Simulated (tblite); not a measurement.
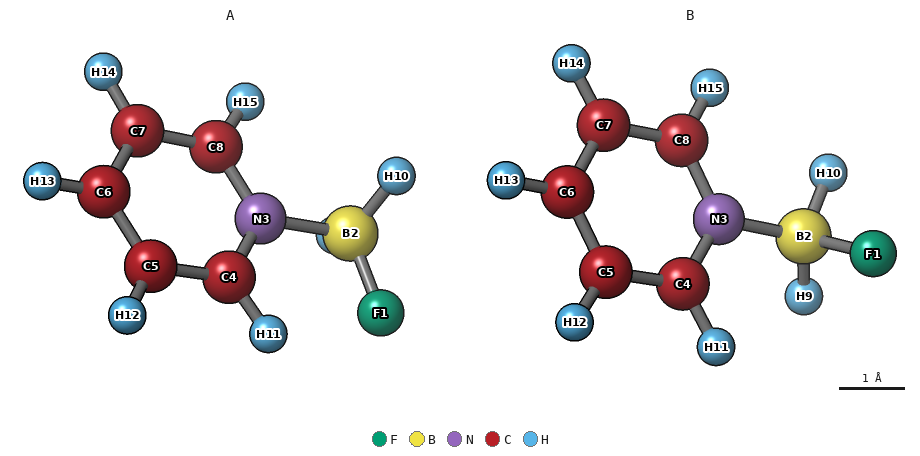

Two geometries of C₅H₇BFN, drawn at one scale. One is the start of a relaxation, the other its converged end. The picture is a ball-and-stick view, seen at a tilt.

These are results of GFN2-xTB geometry optimisation, gas phase in tblite 0.8.0, not measurements. 

Which of the two is the end point?

Structure A is the relaxed one. Over 69 geometry steps the energy falls by 49.3 kJ/mol. The atom that moves furthest after the best rigid fit is F1 (1.18 Å). Largest moves by element: F 1.18 Å, H 1.05 Å, C 0.21 Å, B 0.12 Å, N 0.04 Å. Some distances before and after: F1–B2 1.490 → 1.391 Å, B2–N3 1.515 → 1.589 Å, C4–H11 1.107 → 1.080 Å, N3–C8 1.356 → 1.331 Å. Bond angles that change, for instance: N3–B2–H9 115.5° → 106.2°, F1–B2–H10 103.5° → 111.3°, N3–C8–H15 123.1° → 115.7°. Among other motions, torsion angles change about B2–N3 by about 65°. The run took 0.35 s on 1 thread of Arm Neoverse V1, with other jobs on the host.
